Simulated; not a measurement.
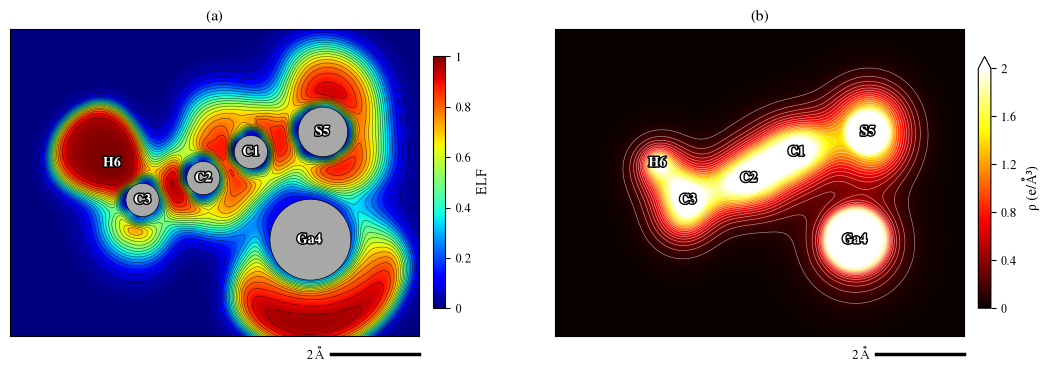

The picture shows: C₃H₃GaS. (a) electron localisation function; (b) electron density on the plane of atoms C2, C1 and Ga4. Grey discs cover the atomic cores in the ELF map.

Geometry: B3LYP/6-31G*.

These are results of isolated molecule in a Gaussian basis; Kohn-Sham density functional theory, functional PBE0, not measurements.

Input file:

```
basis:
  gaussian: {orbitals: def2-TZVPD}
crystal:
  periodic: [false, false, false]
  atoms:
    - symbol: C
      position_ang: [-1.729068, 0.204398, 0.053826]
    - symbol: C
      position_ang: [-0.780957, -0.578288, 0.089193]
    - symbol: C
      position_ang: [0.472787, -1.326059, 0.189107]
    - symbol: Ga
      position_ang: [-3.361072, -1.445327, -0.562013]
    - symbol: S
      position_ang: [-3.235287, 0.964670, -0.091856]
    - symbol: H
      position_ang: [1.290187, -0.651825, 0.474398]
    - symbol: H
      position_ang: [0.747224, -1.793100, -0.764609]
    - symbol: H
      position_ang: [0.417447, -2.117256, 0.946694]
total_charge: 0
hamiltonian: {xc: {name: PBE0}}
output: {forces: true, orbitals: {seedname: orbitals}}
```

Launched as:

```sh
dft run input.yaml --threads 2 --pin off --max-ram 4350MiB --events-out events.jsonl --progress --plain --runs-dir runs
```

Read the bonding off the picture.

The plane passes through C, Ga, S and H nuclei.
C–C (1.23 Å): the density is about 2.7 e/Å³ at the midpoint; the ELF peaks at about 0.85 between the atoms: a multiple bond.
C–S (1.69 Å): the density is about 1.4 e/Å³ at the midpoint; the ELF peaks at about 0.90 between the atoms, as expected for a covalent bond.
C–Ga (2.40 Å): ρ at the midpoint is about 0.28 e/Å³; the ELF peaks at about 0.60 in the valence shell of C, 0.7 Å from its nucleus, and is about 0.20 at the midpoint.
Ga–S (2.46 Å): ρ is about 0.43 e/Å³ halfway; the ELF peaks at about 0.80 in the valence shell of S, 0.9 Å from its nucleus, and is about 0.55 at the midpoint.
C–H (1.10 Å): ρ is about 2 e/Å³ halfway; the ELF climbs to about 1 towards the hydrogen, as it does in any bond to H; a covalent bond by its length.
The ELF also peaks beside S5, away from the bonds: lone-pair regions.

The run behind this (8 atoms in its input) took 10 s of wall time on 2 threads of Arm Neoverse V2. The host was shared, so the time is rough. The program was a development build.
